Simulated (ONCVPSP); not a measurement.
**Pseudopotential generation for Cu: ONCV, PBE**

Do these settings give a usable potential? It is generated, then checked for transferability, scattering, ghosts and hardness.

Program: ONCVPSP 4.0.1.1 (patched build). Reference atom: PBE, scalar-relativistic, spherical and spin-unpolarised. All values are calculated.

### Step 1. The atom and the settings

Typed settings, in words:

```
element                 : copper (Cu, Z = 29)
type                    : optimised norm-conserving Vanderbilt (ONCV)
frozen core             : [Ne]
valence charge          : 19
reference configuration : 3s2 3p6 3d10 4s1
partial waves           : 3s+4s: rc 1.15 bohr, ncon 5, nbas 9, qcut 8 1/bohr, 2 projectors; 3p: rc 1.05 bohr, ncon 4, nbas 7, qcut 13.1 1/bohr, 2 projectors, debl 1.5 Ha; 3d: rc 1.10 bohr, ncon 5, nbas 9, qcut 16.3 1/bohr, 1 projector
local potential         : polynomial inside 1.00 bohr (lpopt 5, dvloc0 0 Ha)
core correction         : not asked for
```

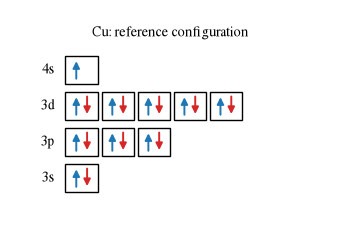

The outer shells as boxes. The arrows follow Hund's rule for the drawing; the calculation itself is spin-unpolarised.

The nodes and maxima of the atom's own shells, from an earlier all-electron run, set the scale for the radii.

All-electron outer shells of the reference configuration (PBE, scalar-relativistic, ld1.x):

| shell | level (eV) | outermost node (bohr) | outermost maximum (bohr) |
| --- | --- | --- | --- |
| 2p | -916.98 | – | 0.16 |
| 3s | -114.70 | 0.29 | 0.61 |
| 3p | -72.14 | 0.26 | 0.62 |
| 3d | -5.04 | – | 0.60 |
| 4s | -4.61 | 0.89 | 2.27 |
| 4p | -0.70 | 0.97 | 3.65 |

### Step 2. Generation

Contents of Cu.dat:

```
# ATOM AND REFERENCE CONFIGURATION
# atsym  z   nc   nv     iexc    psfile
  Cu 29.00    3    4        4      upf
#
#   n    l    f
    1    0    2.00
    2    0    2.00
    2    1    6.00
    3    0    2.00
    3    1    6.00
    3    2   10.00
    4    0    1.00
#
# PSEUDOPOTENTIAL AND OPTIMIZATION
# lmax
    2
#
#   l,   rc,      ep,       ncon, nbas, qcut
    0    1.15    0.00    5    9    8.00
    1    1.05    0.00    4    7   13.10
    2    1.10    0.00    5    9   16.30
#
# LOCAL POTENTIAL
# lloc, lpopt,  rc(5),   dvloc0
    4    5    1.00    0.00
#
# VANDERBILT-KLEINMAN-BYLANDER PROJECTORs
# l, nproj, debl
    0    2    3.50
    1    2    1.50
    2    1    3.60
#
# MODEL CORE CHARGE
# icmod, fcfact, rcfact
    0    0.00    0.00
#
# LOG DERIVATIVE ANALYSIS
# epsh1, epsh2, depsh
   -6.00    5.00    0.04
#
# OUTPUT GRID
# rlmax, drl
    6.00    0.01
#
# TEST CONFIGURATIONS
# ncnf
    4
# nvcnf
#   n    l    f
    4
    3    0    2.00
    3    1    6.00
    3    2   10.00
    4    0    0.00
#
    4
    3    0    2.00
    3    1    6.00
    3    2    9.00
    4    0    0.00
#
    4
    3    0    2.00
    3    1    6.00
    3    2    8.00
    4    0    0.00
#
    4
    3    0    2.00
    3    1    6.00
    3    2   10.00
    4    0    0.50
#
```

The run is started by

```sh
oncvpsp.x < Cu.dat > Cu.out
```

Output in Cu.out (without the consistency checks and plot data):

```text
ONCVPSP  (Optimized Norm-Conservinng Vanderbilt PSeudopotential)
scalar-relativistic version 4.0.1.1, modified

#   n    l    f        energy (Ha)
    1    0    2.00    -3.2527452E+02
    2    0    2.00    -3.9045224E+01
    2    1    6.00    -3.3698282E+01
    3    0    2.00    -4.2152924E+00
    3    1    6.00    -2.6512387E+00
    3    2   10.00    -1.8516466E-01
    4    0    1.00    -1.6941097E-01

Reference configufation results
  iterations    31
  all-electron total energy (Ha)   -1.65484922D+03

Begin loop to  construct optimized pseudo wave functions
and semi-local pseudopoentials for all angular momenta

Calculating optimized projector #   1

 for l=   0

    Fraction of norm inside rc  0.932761
    Optimizing pswf for qcut=   8.01 a_B^-1,  ecut=  32.06 Ha
    Residual kinetic energy error=  1.86D-03 Ha

    Energy error per electron        Cutoff
         Ha          eV             Ha
         0.01000     0.27211       21.75
         0.00100     0.02721       52.82
         0.00010     0.00272      162.05
         0.00001     0.00027      185.20

Calculating optimized projector #   2

 for l=   0

    Fraction of norm inside rc  0.027477
    Optimizing pswf for qcut=   8.01 a_B^-1,  ecut=  32.06 Ha
    Residual kinetic energy error=  3.48D-04 Ha

    Energy error per electron        Cutoff
         Ha          eV             Ha
         0.01000     0.27211        8.84
         0.00100     0.02721       26.19
         0.00010     0.00272       54.49
         0.00001     0.00027      163.85

WARNING wellstate: negative energy specified for n= 4 l=  1
WARNING scattering state with energy  0.25000000
WARNING will be used for the first projector

   Wellstate for l =  1  n =  4
     eigenvalue =   0.2500
     asymptotic potential =   0.7500
     half-point radius =  3.4994

Calculating optimized projector #   1

 for l=   1

    Fraction of norm inside rc  0.847228
    Optimizing pswf for qcut=  13.10 a_B^-1,  ecut=  85.79 Ha
    Residual kinetic energy error=  6.51D-08 Ha

    Energy error per electron        Cutoff
         Ha          eV             Ha
         0.01000     0.27211       37.04
         0.00100     0.02721       47.27
         0.00010     0.00272       56.54
         0.00001     0.00027       64.88

Calculating optimized projector #   2

 for l=   1

    Fraction of norm inside rc  0.034096
    Optimizing pswf for qcut=  13.10 a_B^-1,  ecut=  85.79 Ha
    Residual kinetic energy error=  4.79D-08 Ha

    Energy error per electron        Cutoff
         Ha          eV             Ha
         0.01000     0.27211       25.72
         0.00100     0.02721       37.15
         0.00010     0.00272       46.66
         0.00001     0.00027       54.99

Calculating optimized projector #   1

 for l=   2

    Fraction of norm inside rc  0.656425
    Optimizing pswf for qcut=  16.28 a_B^-1,  ecut= 132.55 Ha
    Residual kinetic energy error=  1.75D-05 Ha

    Energy error per electron        Cutoff
         Ha          eV             Ha
         0.01000     0.27211       80.93
         0.00100     0.02721       96.97
         0.00010     0.00272      110.89
         0.00001     0.00027      381.39

Construct Vanderbilt / Kleinmman-Bylander projectors

B matrix Hermiticity error, ll=   0
   1   2    4.2285E-04

  Orthonormal projector coefficients  1.4115E+01  3.2977E+00

B matrix Hermiticity error, ll=   1
   1   2    3.3545E-04

  Orthonormal projector coefficients  1.6864E+00 -1.1685E+00

Pseudoatom total energy -196.393760

Diagnostic tests using Vanderbilt-Kleinman-Bylander pseudopotentials
  1 or more projectors used as specified by nproj input data

   l    rcore       rmatch      e in        delta e   norm test  slope test

   0   1.1508592   1.1858018  -4.2152924   0.0000123   1.0002061   1.0001949
   0   1.1508592   1.1858018  -0.1694110   0.0000067   1.0000652   1.0000505

   1   1.0520890   1.0840327  -2.6512387   0.0000088   1.0002050   1.0002354
   1   1.0520890   1.0840327   0.2500000   0.0000619   1.0004246   1.0004246

   2   1.1036626   1.1371722  -0.1851647  -0.0000020   1.0000013   1.0000098

 Testing for bound ghosts
   n   l    E NL Schr. Eq   E Basis Diag.   E Cutoff

   1   0       -4.215280       -4.215275    264.44
   2   0       -0.169404        0.076646    264.44

   2   1       -2.651230       -2.651060    201.53

   3   2       -0.185167       -0.169739    282.67

 Testing for highly-localized positive-energy ghosts
       l    <radius>/rc     E Basis Diag.   E Cutoff

Test configuration 0

   n   l     f        eae           eps        diff
   1   0  2.0000 -325.27451999
   2   0  2.0000  -39.04522397
   2   1  6.0000  -33.69828223
   3   0  2.0000   -4.21529237   -4.21528010    1.23D-05
   3   1  6.0000   -2.65123870   -2.65122989    8.80D-06
   3   2 10.0000   -0.18516466   -0.18516662   -1.95D-06
   4   0  1.0000   -0.16941097   -0.16940428    6.69D-06

    Total energies and differences
      AE_ref= -1.65484922D+03  AE_tst= -1.65484922D+03  dif=  0.00D+00
      PS_ref= -1.96393760D+02  PS_tst= -1.96393760D+02  dif= -1.73D-12
      PSP excitation error=  1.73D-12

Test configuration 1

   n   l     f        eae           eps        diff
   1   0  2.0000 -325.59186900
   2   0  2.0000  -39.35290449
   2   1  6.0000  -34.00678728
   3   0  2.0000   -4.53200588   -4.53113547    8.70D-04
   3   1  6.0000   -2.96913099   -2.96861614    5.15D-04
   3   2 10.0000   -0.50194273   -0.50190606    3.67D-05

    Total energies and differences
      AE_ref= -1.65484922D+03  AE_tst= -1.65454971D+03  dif=  3.00D-01
      PS_ref= -1.96393760D+02  PS_tst= -1.96094334D+02  dif=  2.99D-01
      PSP excitation error=  8.70D-05

Test configuration 2

   n   l     f        eae           eps        diff
   1   0  2.0000 -326.21755518
   2   0  2.0000  -39.99094519
   2   1  6.0000  -34.64342349
   3   0  2.0000   -5.15541721   -5.15610975   -6.93D-04
   3   1  6.0000   -3.58743895   -3.58811384   -6.75D-04
   3   2  9.0000   -1.08881248   -1.08924316   -4.31D-04

    Total energies and differences
      AE_ref= -1.65484922D+03  AE_tst= -1.65376575D+03  dif=  1.08D+00
      PS_ref= -1.96393760D+02  PS_tst= -1.95310156D+02  dif=  1.08D+00
      PSP excitation error= -1.36D-04

Test configuration 3

psatom: WARNING lschvkbb convergence error n,l,iter=   3   2   3
ea(ii),et,emin,emax -1.851666E-01 -2.036833E-01 -2.036833E-01 -2.036833E-01
run_config: WARNING for fully non-local PS atom, stg. 1
 WARNING no output for configuration 4

Test configuration 4

   n   l     f        eae           eps        diff
   1   0  2.0000 -325.42463590
   2   0  2.0000  -39.19106666
   2   1  6.0000  -33.84449351
   3   0  2.0000   -4.36527124   -4.36487040    4.01D-04
   3   1  6.0000   -2.80180085   -2.80156181    2.39D-04
   3   2 10.0000   -0.33555824   -0.33554189    1.63D-05
   4   0  0.5000   -0.29759291   -0.29754500    4.79D-05

    Total energies and differences
      AE_ref= -1.65484922D+03  AE_tst= -1.65473295D+03  dif=  1.16D-01
      PS_ref= -1.96393760D+02  PS_tst= -1.96277544D+02  dif=  1.16D-01
      PSP excitation error=  5.89D-05
```

It took 3.6 s on 1 thread of Neoverse-V1, shared host.

The projector energies used in the p channel were -2.651, 0.250 Ha; the program set a typed value aside.

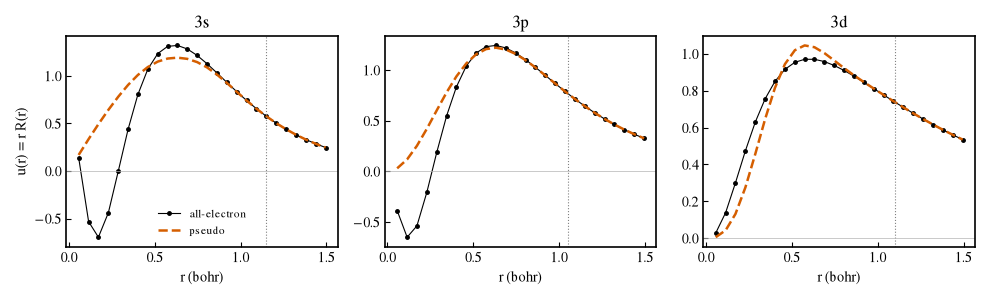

Bound waves of the atom and their pseudo partners (3s, 3p, 3d), with the matching radii dotted. The curves join 26 sampled radii, too few to resolve the innermost nodes.

### Step 3. Transferability, from the output's test configurations

1 test gave no usable energy difference (3s2 3p6 3d8 4s0).

Energies count from the reference configuration 3s2 3p6 3d10 4s1; the error is all-electron less pseudo.

```tsv
valence configuration	charge	ΔE all-electron (eV)	error AE − PS (meV)
3s2 3p6 3d10 4s0	+1	8.150	+2.4
3s2 3p6 3d9 4s0	+2	29.483	-3.7
3s2 3p6 3d10 4s0.5	+0.5	3.164	+1.6
```

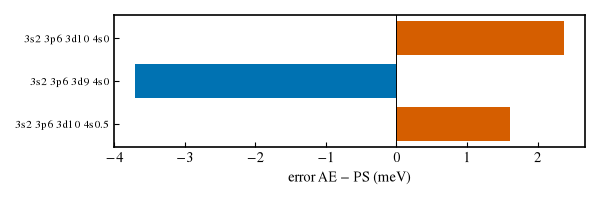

Error of the potential in each test configuration.

### Step 4. Scattering by logarithmic derivatives

Taken from the files of the generation run. The phase is arctan(r·R′/R) of the radial function R, unwrapped, with energies in Ha. A pole is an energy at which the radial function vanishes at the test radius. The pseudo phase is shifted by a multiple of π to meet the all-electron one at the reference energy. Levels narrower than the energy grid can be missing from the poles. The last column is the largest difference on the grid between −0.5 and +0.5 Ha.

| channel | radius (bohr) | reference (Ha) | poles AE | poles PS | window around the reference with phases within 0.05 rad (Ha) | largest difference near zero (rad) |
| --- | --- | --- | --- | --- | --- | --- |
| s | 1.16 | -0.17 | -3.31 | -3.31 | the whole range | 0.000 |
| p | 1.06 | -2.65 | -0.95 | -0.95 | the whole range | 0.000 |
| d | 1.12 | -0.19 | 1.31 | 1.35 | below 3.6 | 0.002 |

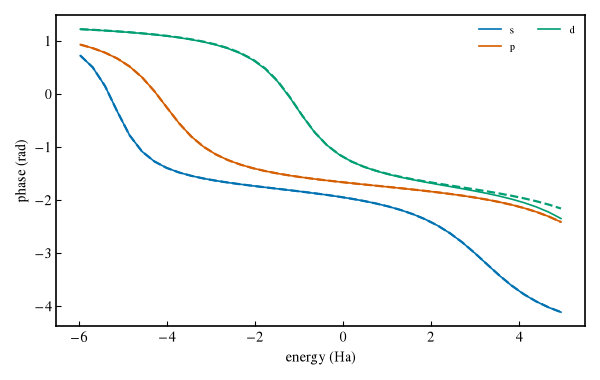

Phases by channel: all-electron solid, pseudo dashed.

### Step 5. Convergence and ghost test

From the same output: the cutoffs (Ha) at which the residual kinetic energy of the hardest occupied pseudo-wave falls to 1 and 0.1 mHa per electron are 97 Ha and 162 Ha.

The program's own ghost test: no bound ghost flagged; no localised positive-energy state flagged.

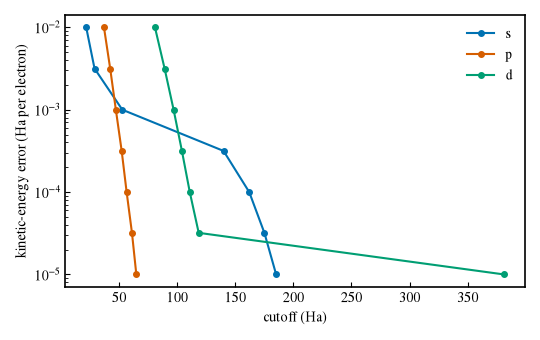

Convergence profile of the first projector's wave in each channel.

### Step 6. What came out

| quantity | value |
| --- | --- |
| cutoffs for 1 and 0.1 mHa per electron, occupied waves | 97 Ha and 162 Ha |
| bound ghosts | none found |
| GHOST(+) flags | none at low energy |
| largest test error (AE − PS) | -3.7 meV, for 3s2 3p6 3d9 4s0 (1 test unsolved) |
| largest phase difference near zero energy, channels read | 0.002 rad |
| projector energies reset by the program | p: -2.651, 0.250 Ha |

What this shows: The worst unpolarised test, 3s2 3p6 3d9 4s0, is off by 3.7 meV on 29.5 eV; by total energies transferability rates as very good where solved. Of the tests 1 gave no usable energy difference, which is a warning in itself. It counts as very hard, with 97 Ha needed at the looser tolerance. At the looser tolerance the 3d wave is the slowest; 3s needs 53 Ha. It is free of bound ghosts as far as tested. Near zero energy the phases of the channels with partial waves agree within 0.002 rad. These are tests on the free atom; a crystal test is still owed.
